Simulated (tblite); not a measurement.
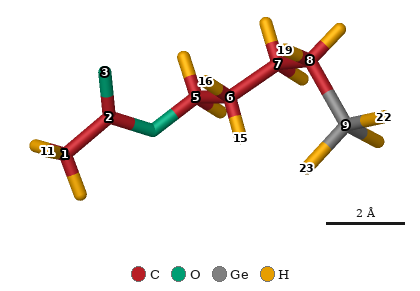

**Figure 1.** The starting structure (stick view, seen at a tilt; atoms are numbered from 1 in the order of the input). Sticks mark near contacts. Bond lengths as drawn: C–C 1.50 to 1.53 Å, C–Ge 1.95 Å, C–H 1.10 to 1.13 Å, C–O 1.27 to 1.43 Å and Ge–H 1.54 to 1.56 Å.

**Run report: C₆H₁₄GeO₂, geometry relaxation (part 1 of 2)**

C₆H₁₄GeO₂, SMILES CC(=O)OCCC[CH2][GeH3], computed with GFN2-xTB geometry optimisation, gas phase (tblite 0.8.0).

**The input**
```
{"job": {"xc": "GFN2-xTB", "basis": "xTB", "kind": "relax"}, "charge": 0, "multiplicity": 1}
C      3.844000     1.462400     0.806200
C      2.731900     0.462100     0.790100
O      2.323900    -0.016200     1.894500
O      2.224400     0.013200    -0.430300
C      1.155700    -0.935400    -0.518700
C     -0.187600    -0.261300    -0.215500
C     -1.346300    -1.244000    -0.384300
C     -2.689600    -0.620000    -0.000700
Ge    -3.300200     0.659300    -1.341700
H      4.809000     0.944600     0.886400
H      3.714400     2.150400     1.670000
H      3.805800     2.057600    -0.127800
H      1.130400    -1.319700    -1.557000
H      1.339300    -1.793400     0.154900
H     -0.318100     0.610700    -0.897600
H     -0.171600     0.121400     0.843300
H     -1.385100    -1.614000    -1.425200
H     -1.175000    -2.128300     0.282600
H     -2.635800    -0.124600     0.992400
H     -3.452800    -1.428200     0.065500
H     -3.287200     0.006000    -2.739300
H     -4.752800     1.105200    -1.001400
H     -2.381300     1.919100    -1.327400
```

The first line tells a small driver script what to run in tblite; the rest is the geometry in Å.

Run on 1 CPU thread, shared host.

Launch command:
```bash
OMP_NUM_THREADS=1 python <driver script> task.json out
```

**What the program printed**
```
step      E/eV     max force
  0    -817.09063    4.599
  1    -817.28616    4.945
  2    -817.45314    0.635
  3    -817.50299    0.641
  4    -817.57166    0.373
  5    -817.58449    0.300
  6    -817.61298    0.372
  7    -817.62271    0.315
  8    -817.63575    0.238
  9    -817.64112    0.181
 10    -817.64699    0.193
 11    -817.65144    0.176
 12    -817.65485    0.125
 13    -817.65674    0.092
 14    -817.65813    0.092
 15    -817.65931    0.090
 16    -817.66013    0.053
 17    -817.66055    0.043
 18    -817.66083    0.034
 19    -817.66083    0.034
 20    -817.66096    0.031
 21    -817.66128    0.028
 22    -817.66140    0.031
 23    -817.66164    0.039
 24    -817.66181    0.056
 25    -817.66201    0.045
 26    -817.66224    0.031
 27    -817.66241    0.026
 28    -817.66258    0.031
 29    -817.66275    0.031
 30    -817.66295    0.031
 31    -817.66315    0.029
 32    -817.66336    0.031
 33    -817.66357    0.031
 34    -817.66381    0.036
 35    -817.66403    0.031
 36    -817.66424    0.030
 37    -817.66446    0.034
 38    -817.66471    0.041
 39    -817.66492    0.036
 40    -817.66506    0.025
 41    -817.66517    0.026
 42    -817.66532    0.028
 43    -817.66554    0.044
 44    -817.66580    0.044
 45    -817.66602    0.026
 46    -817.66618    0.024
 47    -817.66630    0.022
 48    -817.66643    0.025
 49    -817.66657    0.023
 50    -817.66669    0.020
 51    -817.66679    0.021
 52    -817.66689    0.021
 53    -817.66701    0.025
 54    -817.66716    0.029
 55    -817.66738    0.037
 56    -817.66768    0.045
 57    -817.66800    0.041
 58    -817.66825    0.030
 59    -817.66842    0.026
 60    -817.66858    0.030
 61    -817.66879    0.038
 62    -817.66903    0.034
 63    -817.66926    0.028
 64    -817.66944    0.027
 65    -817.66960    0.028
 66    -817.66975    0.027
 67    -817.66986    0.025
 68    -817.66995    0.021
 69    -817.67003    0.018
 70    -817.67010    0.019
 71    -817.67017    0.020
 72    -817.67023    0.024
 73    -817.67030    0.019
 74    -817.67038    0.019
 75    -817.67047    0.026
 76    -817.67057    0.030
 77    -817.67067    0.030
 78    -817.67077    0.025
 79    -817.67088    0.020
 80    -817.67098    0.026
 81    -817.67107    0.029
 82    -817.67117    0.023
 83    -817.67127    0.021
 84    -817.67136    0.022
 85    -817.67146    0.030
 86    -817.67157    0.034
 87    -817.67171    0.033
 88    -817.67182    0.031
 89    -817.67190    0.024
 90    -817.67195    0.018
 91    -817.67199    0.017
 92    -817.67203    0.028
 93    -817.67208    0.014
 94    -817.67213    0.016
 95    -817.67218    0.015
 96    -817.67224    0.017
 97    -817.67228    0.016
 98    -817.67231    0.014
 99    -817.67234    0.010
100    -817.67237    0.016
101    -817.67239    0.016
102    -817.67242    0.011
103    -817.67243    0.008
104    -817.67245    0.009
105    -817.67247    0.015
106    -817.67249    0.014
107    -817.67251    0.009
108    -817.67253    0.012
109    -817.67257    0.016
110    -817.67262    0.026
111    -817.67268    0.029
112    -817.67275    0.021
113    -817.67281    0.023
114    -817.67288    0.022
115    -817.67296    0.030
116    -817.67304    0.032
117    -817.67311    0.027
118    -817.67315    0.015
119    -817.67319    0.014
120    -817.67322    0.017
121    -817.67325    0.014
122    -817.67326    0.009
123    -817.67328    0.009
124    -817.67330    0.009
125    -817.67331    0.009
126    -817.67333    0.008
127    -817.67334    0.007
128    -817.67335    0.006
129    -817.67336    0.007
130    -817.67337    0.008
131    -817.67338    0.008
132    -817.67339    0.008
133    -817.67340    0.006
134    -817.67341    0.006
135    -817.67341    0.005
136    -817.67342    0.006
137    -817.67343    0.007
138    -817.67344    0.006
139    -817.67345    0.006
140    -817.67346    0.005
141    -817.67346    0.006
142    -817.67347    0.007
143    -817.67347    0.005
144    -817.67348    0.004
145    -817.67348    0.004
146    -817.67349    0.005
147    -817.67350    0.008
148    -817.67351    0.009
149    -817.67353    0.010
150    -817.67356    0.012
151    -817.67359    0.013
152    -817.67362    0.013
153    -817.67366    0.013
154    -817.67369    0.011
155    -817.67372    0.011
156    -817.67375    0.009
157    -817.67378    0.015
158    -817.67380    0.016
159    -817.67381    0.009
160    -817.67382    0.005
161    -817.67383    0.004
```

**Trajectory as extended XYZ (Å, eV, eV/Å), 12 frames, from step=0 to step=161**
```
23
Properties=species:S:1:pos:R:3:forces:R:3 step=0 energy=-817.09063
C     3.8440    1.4624    0.8062   -0.3090   0.7300  -0.9090
C     2.7319    0.4621    0.7901   -2.1630  -2.8570   2.8820
O     2.3239   -0.0162    1.8945    0.9580   1.3830  -3.8310
O     2.2244    0.0132   -0.4303    1.1450   0.9730   1.2360
C     1.1557   -0.9354   -0.5187   -0.0550   0.0970   0.2850
C    -0.1876   -0.2613   -0.2155   -0.0600   0.3420   0.5240
C    -1.3463   -1.2440   -0.3843    0.0570  -0.5460   0.5810
C    -2.6896   -0.6200   -0.0007   -0.1820  -0.3800   0.2970
Ge   -3.3002    0.6593   -1.3417   -0.3180   0.7290  -0.2750
H     4.8090    0.9446    0.8864   -0.3660   0.1820  -0.0260
H     3.7144    2.1504    1.6700    0.0870  -0.6590  -0.5220
H     3.8058    2.0576   -0.1278    0.2330  -0.3360   0.4620
H     1.1304   -1.3197   -1.5570    0.3500   0.3400   0.3600
H     1.3393   -1.7934    0.1549   -0.0460   0.3950  -0.0390
H    -0.3181    0.6107   -0.8976    0.0840  -0.5240   0.3950
H    -0.1716    0.1214    0.8433   -0.0040  -0.3130  -0.9100
H    -1.3851   -1.6140   -1.4252    0.0210   0.1510   0.3720
H    -1.1750   -2.1283    0.2826    0.0280   0.5530  -0.4990
H    -2.6358   -0.1246    0.9924    0.0210  -0.4110  -0.5190
H    -3.4528   -1.4282    0.0655    0.4190   0.4430   0.0910
H    -3.2872    0.0060   -2.7393   -0.0070   0.3520   0.4810
H    -4.7528    1.1052   -1.0014    0.6680  -0.1140  -0.2700
H    -2.3813    1.9191   -1.3274   -0.5610  -0.5310  -0.1670
23
Properties=species:S:1:pos:R:3:forces:R:3 step=14 energy=-817.65813
C     3.7816    1.4207    0.7654   -0.0150   0.0000  -0.0090
C     2.6769    0.3988    0.8242   -0.0130   0.0400   0.0170
O     2.2457   -0.0843    1.8374   -0.0110  -0.0550  -0.0140
O     2.2377    0.0890   -0.4009   -0.0230  -0.0070   0.0590
C     1.1887   -0.8755   -0.4902   -0.0460  -0.0130   0.0000
C    -0.1758   -0.2580   -0.1930   -0.0230   0.0440   0.0100
C    -1.3169   -1.2572   -0.3510    0.0420  -0.0020  -0.0280
C    -2.6675   -0.6335   -0.0016    0.0720  -0.0570   0.0030
Ge   -3.3021    0.6838   -1.3321    0.0080   0.0250   0.0280
H     4.7398    0.9089    0.8380   -0.0240   0.0090   0.0160
H     3.6816    2.0938    1.6128    0.0510   0.0040  -0.0180
H     3.7405    1.9669   -0.1709    0.0020   0.0090  -0.0130
H     1.2403   -1.2486   -1.5141   -0.0340  -0.0310  -0.0340
H     1.3889   -1.6900    0.2137    0.0190  -0.0080   0.0140
H    -0.3333    0.5875   -0.8673   -0.0110   0.0190  -0.0370
H    -0.1706    0.1222    0.8295    0.0290   0.0080   0.0430
H    -1.3374   -1.6150   -1.3837   -0.0110  -0.0320  -0.0230
H    -1.1289   -2.1233    0.2908   -0.0150   0.0480   0.0280
H    -2.6114   -0.1704    0.9859   -0.0110   0.0050  -0.0340
H    -3.4170   -1.4261    0.0691   -0.0020   0.0270  -0.0270
H    -3.2927    0.0864   -2.7041    0.0070   0.0020   0.0020
H    -4.7047    1.1254   -1.0478    0.0330  -0.0250   0.0100
H    -2.4680    1.9254   -1.3914   -0.0230  -0.0100   0.0070
23
Properties=species:S:1:pos:R:3:forces:R:3 step=29 energy=-817.66275
C     3.7747    1.4203    0.7622    0.0070  -0.0060   0.0090
C     2.6705    0.3971    0.8289    0.0250   0.0150  -0.0110
O     2.2519   -0.1029    1.8391   -0.0020   0.0040  -0.0040
O     2.2288    0.0919   -0.3963    0.0030   0.0050   0.0090
C     1.1818   -0.8729   -0.4889   -0.0080   0.0010   0.0020
C    -0.1782   -0.2483   -0.1939   -0.0140  -0.0120  -0.0080
C    -1.3086   -1.2585   -0.3479   -0.0060  -0.0020   0.0050
C    -2.6603   -0.6368   -0.0146   -0.0010  -0.0140   0.0150
Ge   -3.2919    0.6877   -1.3327   -0.0100   0.0250  -0.0020
H     4.7277    0.8993    0.8358    0.0040   0.0130  -0.0060
H     3.6929    2.1006    1.6054   -0.0030  -0.0070  -0.0030
H     3.7356    1.9633   -0.1771   -0.0100  -0.0260   0.0130
H     1.2291   -1.2490   -1.5129   -0.0050  -0.0060  -0.0010
H     1.3793   -1.6873    0.2167    0.0150   0.0050   0.0020
H    -0.3363    0.5918   -0.8768   -0.0100  -0.0080   0.0090
H    -0.1716    0.1347    0.8294    0.0090   0.0060  -0.0270
H    -1.3227   -1.6377   -1.3740    0.0110  -0.0030   0.0140
H    -1.1223   -2.1076    0.3159    0.0040   0.0110   0.0030
H    -2.6159   -0.1757    0.9734   -0.0050   0.0020   0.0140
H    -3.4158   -1.4236    0.0435   -0.0020  -0.0190  -0.0090
H    -3.2825    0.0980   -2.7073    0.0020   0.0160  -0.0130
H    -4.6963    1.1032   -1.0279    0.0060  -0.0010  -0.0120
H    -2.4747    1.9393   -1.3812   -0.0110  -0.0010   0.0020
23
Properties=species:S:1:pos:R:3:forces:R:3 step=43 energy=-817.66554
C     3.7825    1.4140    0.7581   -0.0010   0.0050   0.0030
C     2.6817    0.3896    0.8282   -0.0160  -0.0180  -0.0090
O     2.2684   -0.1198    1.8357    0.0180   0.0090   0.0210
O     2.2274    0.0978   -0.3957   -0.0190   0.0130  -0.0230
C     1.1780   -0.8643   -0.4873    0.0170  -0.0130  -0.0040
C    -0.1842   -0.2407   -0.2021    0.0140   0.0100  -0.0080
C    -1.3046   -1.2647   -0.3242   -0.0070   0.0040  -0.0040
C    -2.6673   -0.6506   -0.0262   -0.0180   0.0070   0.0000
Ge   -3.2873    0.6978   -1.3328    0.0140  -0.0410   0.0050
H     4.7402    0.9034    0.8291    0.0150  -0.0160   0.0000
H     3.6978    2.0961    1.5981    0.0000   0.0200   0.0230
H     3.7324    1.9509   -0.1831    0.0090   0.0110  -0.0110
H     1.2293   -1.2477   -1.5084   -0.0060  -0.0080  -0.0030
H     1.3741   -1.6729    0.2246    0.0050  -0.0150   0.0100
H    -0.3538    0.5778   -0.9066   -0.0080   0.0170  -0.0200
H    -0.1736    0.1734    0.8081   -0.0050   0.0000   0.0080
H    -1.3036   -1.6827   -1.3344   -0.0060  -0.0030  -0.0140
H    -1.1144   -2.0858    0.3726   -0.0060   0.0000   0.0060
H    -2.6566   -0.2028    0.9695    0.0020   0.0030  -0.0030
H    -3.4179   -1.4444   -0.0019   -0.0060  -0.0010  -0.0030
H    -3.2563    0.1569   -2.7280    0.0110  -0.0030   0.0120
H    -4.7006    1.0807   -1.0340   -0.0210   0.0050  -0.0070
H    -2.4963    1.9651   -1.3404    0.0150   0.0150   0.0200
23
Properties=species:S:1:pos:R:3:forces:R:3 step=58 energy=-817.66825
C     3.7974    1.4126    0.7495   -0.0060   0.0040   0.0030
C     2.6946    0.3880    0.8188   -0.0080   0.0250   0.0080
O     2.3028   -0.1362    1.8276    0.0200  -0.0020  -0.0050
O     2.2097    0.1186   -0.3991    0.0090  -0.0160   0.0120
C     1.1692   -0.8556   -0.4817   -0.0150   0.0060   0.0020
C    -0.2011   -0.2353   -0.2243   -0.0110   0.0060  -0.0070
C    -1.3161   -1.2708   -0.3139    0.0090  -0.0060   0.0060
C    -2.6860   -0.6648   -0.0274    0.0140  -0.0110   0.0080
Ge   -3.2778    0.7021   -1.3221    0.0040   0.0170   0.0090
H     4.7567    0.9033    0.8250   -0.0240  -0.0140  -0.0120
H     3.7111    2.0926    1.5927   -0.0050   0.0020  -0.0070
H     3.7520    1.9551   -0.1895   -0.0040  -0.0140   0.0050
H     1.2308   -1.2596   -1.4947    0.0070  -0.0130   0.0120
H     1.3654   -1.6462    0.2514   -0.0020   0.0010  -0.0180
H    -0.3745    0.5545   -0.9609   -0.0030   0.0140   0.0000
H    -0.1983    0.2166    0.7703   -0.0090  -0.0070  -0.0080
H    -1.3169   -1.7171   -1.3126    0.0070   0.0130   0.0070
H    -1.1180   -2.0704    0.4052    0.0050  -0.0120  -0.0010
H    -2.6930   -0.2297    0.9738    0.0090  -0.0040   0.0040
H    -3.4334   -1.4620   -0.0266    0.0040  -0.0030   0.0090
H    -3.1600    0.2009   -2.7271    0.0030   0.0160   0.0040
H    -4.7136    1.0503   -1.0822    0.0160  -0.0040  -0.0210
H    -2.5058    1.9802   -1.2335   -0.0190   0.0010  -0.0110
```

Run time: the GFN2-xTB geometry optimisation behind this (23 atoms in its input) took 1.4 s on one thread of Arm Neoverse V1. The machine was shared with other jobs, which can slow a run.
